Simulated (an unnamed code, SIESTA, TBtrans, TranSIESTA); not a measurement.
# Green-function transport: Rh(111) with the stacking steps - -

A study of how the conductance of Rh(111) with the stacking steps - - changes with the level of theory. The current runs along the third cell vector; the first and last atoms are layers of the leads.

Calculated with SIESTA 5.4.2, TranSIESTA 5.4.2, TBtrans 5.4.2 and the unnamed code; PBE, numerical atomic orbitals (DZP), PseudoDojo norm-conserving files converted to PSML; other levels are named step by step, in the first sound run; inputs show where later runs differ.

### Step 1. Set-up

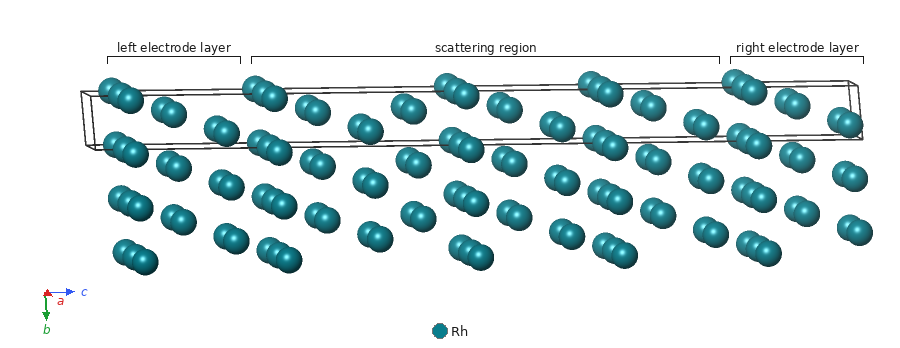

Start, viewed from the side, with the c axis across the page; rhodium blue. 2×3×1 cells are drawn. Some periodic images of atoms are drawn too.

The cell holds 16 atoms: 16 Rh. Cell: a = 2.708 Å, b = 2.708 Å, c = 35.380 Å, α = 90.0°, β = 90.0°, γ = 60.0°. Regions: left electrode layer, 3 atoms (3 Rh); scattering region, 10 atoms (10 Rh); right electrode layer, 3 atoms (3 Rh). The structure's axis is c.

Structure file:

```xyz
16
Lattice="2.7082 0.0000 0.0000 1.3541 2.3454 0.0000 0.0000 0.0000 35.3800" Properties=species:S:1:pos:R:3 pbc="T T T"
Rh    0.0000    0.0000    1.1056
Rh    1.3541    0.7818    3.3169
Rh    2.7082    1.5636    5.5281
Rh    0.0000    0.0000    7.7394
Rh    1.3541    0.7818    9.9506
Rh    2.7082    1.5636   12.1619
Rh    1.3541    0.7818   14.3731
Rh    0.0000    0.0000   16.5844
Rh    1.3541    0.7818   18.7956
Rh    2.7082    1.5636   21.0069
Rh    0.0000    0.0000   23.2181
Rh    1.3541    0.7818   25.4294
Rh    2.7082    1.5636   27.6406
Rh    0.0000    0.0000   29.8519
Rh    1.3541    0.7818   32.0631
Rh    2.7082    1.5636   34.2744
```

### Step 2. The electrode

The half-infinite leads enter through self-energies, which come from the Hamiltonian of one bulk principal layer. This run also gives the lead's Fermi level, to which the junction is matched.

ELEC.fdf reads:

```
SystemLabel ELEC
NumberOfAtoms 3
NumberOfSpecies 1
%block ChemicalSpeciesLabel
  1 45 Rh
%endblock ChemicalSpeciesLabel
LatticeConstant 1.0 Ang
%block LatticeVectors
  2.708219 0.000000 0.000000
  1.354109 2.345386 0.000000
  0.000000 0.000000 6.633755
%endblock LatticeVectors
AtomicCoordinatesFormat Ang
%block AtomicCoordinatesAndAtomicSpecies
  0.000000 0.000000 1.105626 1
  1.354109 0.781795 3.316877 1
  2.708219 1.563591 5.528129 1
%endblock AtomicCoordinatesAndAtomicSpecies
XC.Functional GGA
XC.Authors PBE
PAO.BasisSize DZP
PAO.EnergyShift 0.01 Ry
PAO.SplitNorm 0.15
Mesh.Cutoff 300 Ry
ElectronicTemperature 300 K
Spin non-polarized
MaxSCFIterations 200
SCF.MustConverge true
SCF.DM.Tolerance 0.0001
SCF.H.Tolerance 0.001 eV
SCF.Mixer.Method Pulay
SCF.Mixer.Weight 0.05
SCF.Mixer.History 10
WriteMullikenPop 1
%block kgrid.MonkhorstPack
  10 0 0 0.0
  0 10 0 0.0
  0 0 14 0.0
%endblock kgrid.MonkhorstPack
Diag.ParallelOverK true
TS.HS.Save true
TS.DE.Save true
```

The run is started by

```console
> OMP_NUM_THREADS=1 mpirun -n 4 siesta ELEC.fdf > dzp.lead.out
```

The log of the run:

```text
[set-up: chosen lines alone; mixer, timer, moment and ruler lines and repeats of a warning are left out throughout]
                           *  WELCOME TO SIESTA  *
reinit: Reading from file ELEC.fdf
reinit: System Label: ELEC
Semicore shell(s) with  8 electrons included in the valence for Rh
%block PAO.Basis                 # Define Basis set
# WARNING: This information might be incomplete!
Rh                    5                    # Species label, number of l-shells
 n=4   0   1                         # n, l, Nzeta
   2.635
   1.000
 n=5   0   2                         # n, l, Nzeta
   7.297      5.403
   1.000      1.000
 n=4   1   1                         # n, l, Nzeta
   2.985
   1.000
 n=5   1   1                         # n, l, Nzeta
   7.297
   1.000
 n=4   2   2                         # n, l, Nzeta
   4.772      3.173
   1.000      1.000
%endblock PAO.Basis
siesta: System type = bulk
initatomlists: Number of atoms, orbitals, and projectors:      3    57    54
redata: Spin configuration                          = none
redata: Mesh Cutoff                                 =   300.0000 Ry
redata: Max. number of SCF Iter                     =      200
Total number of electrons:    51.000000
siesta: k-grid: Number of k-points = 760
Attempting to read DM from file... Failed...
InitMesh: MESH = 30 x 30 x 72 = 64800
InitMesh: Mesh cutoff (required, used) =   300.000   325.573 Ry
[...]
iscf     Eharris(eV)        E_KS(eV)     FreeEng(eV)     dDmax    Ef(eV) dHmax(eV)
   scf:    1    -9536.334868    -9563.842358    -9563.849145  0.559254 -0.648019  9.566516
   scf:    2    -9567.253919    -9565.577622    -9565.584990  0.073238 -0.929451  8.491015
   scf:    3    -9574.593827    -9571.984480    -9571.993461  0.518503 -3.214007  0.125764
   scf:    4    -9571.987382    -9571.987808    -9571.996685  0.014478 -3.147985  0.137288
   scf:    5    -9571.989021    -9571.988486    -9571.997355  0.004695 -3.218385  0.022089
   scf:    6    -9571.988546    -9571.988521    -9571.997395  0.000928 -3.219198  0.011329
   scf:    7    -9571.988513    -9571.988519    -9571.997402  0.000516 -3.223856  0.000769
   scf:    8    -9571.988502    -9571.988511    -9571.997399  0.000321 -3.226416  0.005900
   scf:    9    -9571.988524    -9571.988518    -9571.997402  0.000343 -3.224550  0.000084
mix: Pulay -- inversion failed, > SVD [rank/size] 3 / 8
   scf:   10    -9571.988519    -9571.988518    -9571.997402  0.000008 -3.224629  0.000134
SCF Convergence by DM+H criterion
max |DM_out - DM_in|         :     0.0000082676
max |H_out - H_in|      (eV) :     0.0001336994
SCF cycle converged after 10 iterations
[...]
siesta: E_KS(eV) =            -9571.9885
[...]
Max    0.000007    constrained
[...]
siesta: Final energy (eV):
siesta:  Band Struct. =   -1559.755753
siesta:       Kinetic =    3160.759350
siesta:       Hartree =    1565.906330
siesta:         Edftu =       0.000000
siesta:       Eso     =       0.000000
siesta:    Ext. field =       0.000000
siesta:         Exch. =   -1450.779337
siesta:         Corr. =     -92.294585
siesta:     Bulk bias =       0.000000
siesta:   Exch.-corr. =   -1543.073922
siesta:  Ion-electron =   -6573.194441
siesta:       Ion-ion =   -6182.385835
siesta:       Ekinion =       0.000000
siesta: D3 dispersion =       0.000000
siesta:         Total =   -9571.988518
siesta:         Fermi =      -3.224629
[...]
WARNING: BASIS_ENTHALPY and BASIS_HARRIS_ENTHALPY files are deprecated. They will be removed in future releases.
[...]
Mulliken Atomic Populations:
Atom #   charge [q] valence [e]  Species
     1     0.000000   17.000000  Rh
     2     0.000000   17.000000  Rh
     3    -0.000000   17.000000  Rh
--------------------
 Total     0.000000
[...]
Job completed
Job completed
```

Wall time 12 s (4 MPI ranks of Arm Neoverse V1, shared host); peak memory 0.68 GiB.

Numbers from this step:

```yaml
free_energy: -9571.9974 eV
fermi_energy: -3.225 eV
orbitals: 57
largest_coupling_past_the_next_principal_layer: 0 eV
```

SIESTA lists orbital radii in bohr. The longest on the lead's atoms, 7.30 bohr, is 3.86 Å, so two such orbitals overlap up to 7.72 Å; the nearest atoms of layers two apart are 8.98 Å apart. The projectors of the pseudopotentials let the Hamiltonian reach a little farther than the overlap.

The open system couples each principal layer to its neighbours alone. The stored Hamiltonian has no element past the next layer.

### Step 3. The junction at zero bias, case PBE, DZP

This step: PBE, numerical atomic orbitals (DZP), PseudoDojo norm-conserving files converted to PSML; open system by non-equilibrium Green functions (TranSIESTA 5.4.2).

Now the junction itself. A periodic cycle gives a start, then the density is found from Green functions with open boundaries, summed on a complex contour that starts below the deepest valence shell.

DEV.fdf reads:

```
SystemLabel DEV
NumberOfAtoms 16
NumberOfSpecies 1
%block ChemicalSpeciesLabel
  1 45 Rh
%endblock ChemicalSpeciesLabel
LatticeConstant 1.0 Ang
%block LatticeVectors
  2.708219 0.000000 0.000000
  1.354109 2.345386 0.000000
  0.000000 0.000000 35.380024
%endblock LatticeVectors
AtomicCoordinatesFormat Ang
%block AtomicCoordinatesAndAtomicSpecies
  0.000000 0.000000 1.105626 1
  1.354109 0.781795 3.316877 1
  2.708219 1.563591 5.528129 1
  0.000000 0.000000 7.739380 1
  1.354109 0.781795 9.950632 1
  2.708219 1.563591 12.161883 1
  1.354109 0.781795 14.373135 1
  0.000000 0.000000 16.584386 1
  1.354109 0.781795 18.795638 1
  2.708219 1.563591 21.006890 1
  0.000000 0.000000 23.218141 1
  1.354109 0.781795 25.429393 1
  2.708219 1.563591 27.640644 1
  0.000000 0.000000 29.851896 1
  1.354109 0.781795 32.063147 1
  2.708219 1.563591 34.274399 1
%endblock AtomicCoordinatesAndAtomicSpecies
XC.Functional GGA
XC.Authors PBE
PAO.BasisSize DZP
PAO.EnergyShift 0.01 Ry
PAO.SplitNorm 0.15
Mesh.Cutoff 300 Ry
ElectronicTemperature 300 K
Spin non-polarized
MaxSCFIterations 200
SCF.MustConverge true
SCF.DM.Tolerance 0.002
SCF.H.Tolerance 0.03 eV
TS.SCF.DM.Tolerance 0.0001
TS.SCF.H.Tolerance 2.205e-04 Ry
SCF.Mixer.Method Pulay
SCF.Mixer.Weight 0.05
SCF.Mixer.History 10
WriteMullikenPop 1
%block kgrid.MonkhorstPack
  10 0 0 0.0
  0 10 0 0.0
  0 0 2 0.0
%endblock kgrid.MonkhorstPack
%block TS.Elecs
  Left
  Right
%endblock TS.Elecs
%block TS.Elec.Left
  HS ELEC.TSHS
  DM-init bulk
  chemical-potential Left
  semi-inf-direction -A3
  electrode-position 1
  bulk true
  Eta 0.0001 eV
  Out-of-core true
  tbt.Out-of-core false
%endblock TS.Elec.Left
%block TS.Elec.Right
  HS ELEC.TSHS
  DM-init bulk
  chemical-potential Right
  semi-inf-direction +A3
  electrode-position end -1
  bulk true
  Eta 0.0001 eV
  Out-of-core true
  tbt.Out-of-core false
%endblock TS.Elec.Right
%block TS.ChemPots
  Left
  Right
%endblock TS.ChemPots
%block TS.ChemPot.Left
  mu V/2
  contour.eq
    begin
      C-Left
      T-Left
    end
%endblock TS.ChemPot.Left
%block TS.Contour.C-Left
  part circle
  from -100.0 eV + V/2 to -10 kT + V/2
  points 40
  method g-legendre
%endblock TS.Contour.C-Left
%block TS.Contour.T-Left
  part tail
  from prev to inf
  points 10
  method g-fermi
%endblock TS.Contour.T-Left
%block TS.ChemPot.Right
  mu -V/2
  contour.eq
    begin
      C-Right
      T-Right
    end
%endblock TS.ChemPot.Right
%block TS.Contour.C-Right
  part circle
  from -100.0 eV - V/2 to -10 kT - V/2
  points 40
  method g-legendre
%endblock TS.Contour.C-Right
%block TS.Contour.T-Right
  part tail
  from prev to inf
  points 10
  method g-fermi
%endblock TS.Contour.T-Right
TS.Elecs.Neglect.Principal true
TS.Contours.Eq.Pole 2.5 eV
%block TS.Contours.nEq
  neq
%endblock TS.Contours.nEq
%block TS.Contour.nEq.neq
  part line
  from -|V|/2 - 5 kT to |V|/2 + 5 kT
  delta 0.02 eV
  method mid-rule
%endblock TS.Contour.nEq.neq
Diag.ParallelOverK true
SaveElectrostaticPotential true
DM.UseSaveDM true
SolutionMethod transiesta
TS.Voltage 0 eV
TS.SCF.dQ.Converge false
TS.Contours.nEq.Eta 0.005 eV
```

The run is started by

```console
> OMP_NUM_THREADS=1 mpirun -n 4 siesta DEV.fdf > dzp.scf0.out
```

The log of the run:

```text
[set-up: chosen lines alone; mixer, timer, moment and ruler lines and repeats of a warning are left out throughout]
                           *  WELCOME TO SIESTA  *
reinit: Reading from file DEV.fdf
reinit: System Label: DEV
Semicore shell(s) with  8 electrons included in the valence for Rh
# WARNING: This information might be incomplete!
siesta: System type = bulk
initatomlists: Number of atoms, orbitals, and projectors:     16   304   288
redata: Spin configuration                          = none
redata: Mesh Cutoff                                 =   300.0000 Ry
redata: Max. number of SCF Iter                     =      200
Total number of electrons:   272.000000
siesta: k-grid: Number of k-points = 116
Electrode: Left has very few k-points in the semi-infinite direction, at least 20 is recommended.
ts: Voltage                                         =    0.0000 Volts
ts: Electronic temperature                          =  300.000000 K
ts: Solution method                                 =    BTD
ts:           >> Electrodes <<
ts: >> Left
ts:   Semi-infinite direction for electrode         = negative wrt. E3
ts:   Chemical shift                                =    0.000000 eV
ts:   Electronic temperature                        =  300.000000 K
ts:   Bulk H, S in electrode region                 =    T
ts: >> Right
ts:   Semi-infinite direction for electrode         = positive wrt. E3
ts:   Chemical shift                                =    0.000000 eV
ts:   Electronic temperature                        =  300.000000 K
ts:   Bulk H, S in electrode region                 =    T
ts:            >> Residual contour <<
ts:    Number of poles                              =   16
ts:          >> Equilibrium contour <<
 Left principal cell is perfect!
 Right principal cell is perfect!
Attempting to read DM, EDM from TSDE file... Failed...
Attempting to read DM from file... Failed...
transiesta: Initialization run using siesta
InitMesh: MESH = 30 x 30 x 384 = 345600
InitMesh: Mesh cutoff (required, used) =   300.000   325.573 Ry
[...]
iscf     Eharris(eV)        E_KS(eV)     FreeEng(eV)     dDmax    Ef(eV) dHmax(eV)
   scf:    1   -50859.481436   -51006.808611   -51006.845794  0.580851 -0.633558 23.294177
   scf:    2   -50555.877179   -50864.633104   -50864.676145  0.170974 -1.291701227.208334
   scf:    3   -50587.579589   -50942.770669   -50942.808767  0.233911 -0.940568168.772019
   scf:    4   -50942.317236   -50942.587226   -50942.625273  0.009681 -0.918615167.164069
   scf:    5   -51055.285753   -51028.145949   -51028.200102  0.505837 -3.877847 78.999753
   scf:    6   -51050.888848   -51044.011941   -51044.066586  0.114425 -4.393139 27.744655
   scf:    7   -51049.004760   -51046.786108   -51046.840033  0.017610 -4.370971 20.929071
   scf:    8   -51048.330691   -51047.598365   -51047.652171  0.004087 -4.381268 17.675673
   scf:    9   -51045.435846   -51049.767742   -51049.820335  0.068130 -4.324395  5.364040
   scf:   10   -51050.151168   -51049.967694   -51050.020218  0.003095 -4.326716  4.993965
   scf:   11   -51050.497986   -51050.508879   -51050.561310  0.018309 -4.335666  1.715326
   scf:   12   -51050.505114   -51050.510819   -51050.563276  0.001617 -4.338351  1.309584
   scf:   13   -51050.451064   -51050.509998   -51050.562691  0.004118 -4.356450  2.508467
   scf:   14   -51050.529033   -51050.526468   -51050.579089  0.002384 -4.353422  0.670089
   scf:   15   -51050.528352   -51050.527850   -51050.580526  0.003468 -4.372350  0.489230
   scf:   16   -51050.513657   -51050.524584   -51050.577217  0.001556 -4.370144  1.528730
   scf:   17   -51050.531465   -51050.529672   -51050.582384  0.002927 -4.392805  0.394964
   scf:   18   -51050.530266   -51050.530188   -51050.582927  0.001860 -4.409127  0.049062
   scf:   19   -51050.530175   -51050.530185   -51050.582927  0.000341 -4.413537  0.034147
   scf:   20   -51050.530198   -51050.530193   -51050.582929  0.000162 -4.414397  0.061369
   scf:   21   -51050.530267   -51050.530236   -51050.582952  0.000692 -4.412722  0.020328
SCF Convergence by DM+H criterion
max |DM_out - DM_in|         :     0.0006921374
max |H_out - H_in|      (eV) :     0.0203279454
SCF cycle converged after 21 iterations
[...]
*  WELCOME TO TRANSIESTA  *
[...]
transiesta: Initializing bulk DM in electrodes.
[...]
transiesta: Charge distribution, target =    272.00000
Total charge                  [Q]  :    272.00133
Device                        [D]  :    169.49347
Left                          [E1] :    50.49311
Left                 / device [C1] :     0.50766
Right                         [E2] :    50.49311
Right                / device [C2] :     0.50709
Other                         [O]  :      0.50689
Excess charge                [dQ]  :  1.32932E-03
ts-q:         D        E1        C1        E2        C2         dQ
ts-q:   169.429    50.493     0.474    50.493     0.542 -0.616E-01
[...]
iscf     Eharris(eV)        E_KS(eV)     FreeEng(eV)     dDmax    Ef(eV) dHmax(eV)
ts-scf:    1   -58518.732230   -58521.105813   -58521.105813  0.016438 -4.412722 11.440041
[... further lines left out ...]
ts-q:   169.491    50.493     0.508    50.493     0.508 -0.527E-03
ts-scf:   24   -58522.387439   -58522.377603   -58522.377603  0.000485 -4.412722  0.024038
ts-q:   169.491    50.493     0.508    50.493     0.507 -0.504E-03
ts-scf:   25   -58522.372904   -58522.375240   -58522.375240  0.000561 -4.412722  0.023087
ts-q:   169.491    50.493     0.508    50.493     0.507 -0.489E-03
ts-scf:   26   -58522.357426   -58522.366325   -58522.366325  0.000363 -4.412722  0.018147
ts-q:   169.491    50.493     0.508    50.493     0.507 -0.371E-03
ts-scf:   27   -58522.367141   -58522.366664   -58522.366664  0.000703 -4.412722  0.008281
ts-q:   169.491    50.493     0.508    50.493     0.507 -0.242E-03
ts-scf:   28   -58522.390479   -58522.378494   -58522.378494  0.000228 -4.412722  0.013098
ts-q:   169.491    50.493     0.508    50.493     0.507 -0.298E-03
ts-scf:   29   -58522.370621   -58522.374592   -58522.374592  0.000124 -4.412722  0.006294
ts-q:   169.491    50.493     0.508    50.493     0.507 -0.204E-03
ts-scf:   30   -58522.386873   -58522.380676   -58522.380676  0.000069 -4.412722  0.006111
ts-q:   169.491    50.493     0.508    50.493     0.507 -0.301E-03
ts-scf:   31   -58522.371955   -58522.376373   -58522.376373  0.000113 -4.412722  0.004594
ts-q:   169.492    50.493     0.508    50.493     0.507 -0.191E-03
ts-scf:   32   -58522.392234   -58522.384238   -58522.384238  0.000229 -4.412722  0.003540
ts-q:   169.492    50.493     0.508    50.493     0.507 -0.559E-04
ts-scf:   33   -58522.399356   -58522.391717   -58522.391717  0.000387 -4.412722  0.003559
ts-q:   169.492    50.493     0.508    50.493     0.507 -0.791E-04
ts-scf:   34   -58522.381303   -58522.386524   -58522.386524  0.000144 -4.412722  0.002278
ts-q:   169.492    50.493     0.508    50.493     0.507 -0.819E-04
ts-scf:   35   -58522.387204   -58522.386865   -58522.386865  0.000053 -4.412722  0.001674
SCF Convergence by DM+H criterion
max |DM_out - DM_in|         :     0.0000530433
max |H_out - H_in|      (eV) :     0.0016739205
     Q(TS) - Q(dev)          :    -0.0000818958
SCF cycle converged after 35 iterations
[...]
siesta: E_KS(eV) =           -51050.5445
[...]
Max    0.128783    constrained
[...]
Max    0.128783    constrained
[...]
transiesta: Charge distribution, target =    272.00000
Total charge                  [Q]  :    271.99992
Device                        [D]  :    169.49161
Left                          [E1] :    50.49311
Left                 / device [C1] :     0.50808
Right                         [E2] :    50.49311
Right                / device [C2] :     0.50712
Other                         [O]  :      0.50689
Excess charge                [dQ]  : -8.18958E-05
[...]
siesta: Final energy (eV):
siesta:  Band Struct. =   -8644.047601
siesta:       Kinetic =   16858.045080
siesta:       Hartree =    8026.310624
siesta:         Edftu =       0.000000
siesta:       Eso     =       0.000000
siesta:    Ext. field =       0.000000
siesta:         Exch. =   -7737.533664
siesta:         Corr. =    -492.242433
siesta:     Bulk bias =       0.000000
siesta:   Exch.-corr. =   -8229.776097
siesta:  Ion-electron =  -34732.595982
siesta:       Ion-ion =  -32972.528098
siesta:       Ekinion =       0.000000
siesta: D3 dispersion =       0.000000
siesta:         Total =  -51050.544473
ts:         E-dN  =       0.000000
ts:     Band Stru =   -5412.068212
ts:       Kinetic =   10542.301072
ts:      Ion-elec =  -35888.694367
ts:         Total =  -58522.386865
siesta:         Fermi =      -4.412722
siesta: Atomic forces (eV/Ang):
siesta:      1    0.000000    0.000000    0.000097
siesta:      2    0.000002    0.000001   -0.064024
siesta:      3   -0.000001   -0.000001   -0.071118
siesta:      4   -0.000005   -0.000003    0.012828
siesta:      5    0.000005    0.000003   -0.128783
siesta:      6   -0.000096   -0.000057    0.071500
siesta:      7    0.000001    0.000001    0.000160
siesta:      8    0.000092    0.000054   -0.071041
siesta:      9   -0.000003   -0.000001    0.128487
siesta:     10    0.000004    0.000002   -0.057622
siesta:     11   -0.000005   -0.000003   -0.000677
siesta:     12    0.000000    0.000001    0.001589
siesta:     13    0.000001    0.000000    0.010386
siesta:     14    0.000003    0.000001    0.111501
siesta:     15    0.000001    0.000001    0.056547
siesta:     16   -0.000001   -0.000001    0.000170
siesta: ----------------------------------------
siesta:    Tot   -0.000001   -0.000001    0.000000
[...]
WARNING: BASIS_ENTHALPY and BASIS_HARRIS_ENTHALPY files are deprecated. They will be removed in future releases.
[...]
Mulliken Atomic Populations:
Atom #   charge [q] valence [e]  Species
     1    -0.000000   17.000000  Rh
     2     0.000081   16.999919  Rh
     3    -0.000676   17.000676  Rh
     4     0.000185   16.999815  Rh
     5     0.005033   16.994967  Rh
     6    -0.008797   17.008797  Rh
     7     0.008420   16.991580  Rh
     8    -0.008776   17.008776  Rh
     9     0.005094   16.994906  Rh
    10    -0.001130   17.001130  Rh
    11     0.000466   16.999534  Rh
    12     0.000265   16.999735  Rh
    13     0.000032   16.999968  Rh
    14    -0.000144   17.000144  Rh
    15     0.000028   16.999972  Rh
    16    -0.000000   17.000000  Rh
--------------------
 Total     0.000082
[...]
Job completed
Job completed
```

Run time: 5.6 min. Hardware: 4 MPI ranks; peak memory 0.98 GiB.

Numbers from this step:

```yaml
orbitals: 304
excess_charge_of_the_open_region: -8.19e-5 e
```

The open region is not held to a fixed charge; it ends 8.2e-5 electron under neutrality, which is small.

(Part 1 of 3 ends here.)

[Logs are printed without paths, hosts, clocks, repeated set-up lines and the standing remarks that a program may print on its own settings, such as how far it seeks lower states.]

[Hosts, paths, dates, database ids (printed as entryN), source tags and the programs' standing remarks are cut or masked in the printed files.]

[The hand estimate by Mott's formula is printed only where it lies within 25 % of the full integral.]
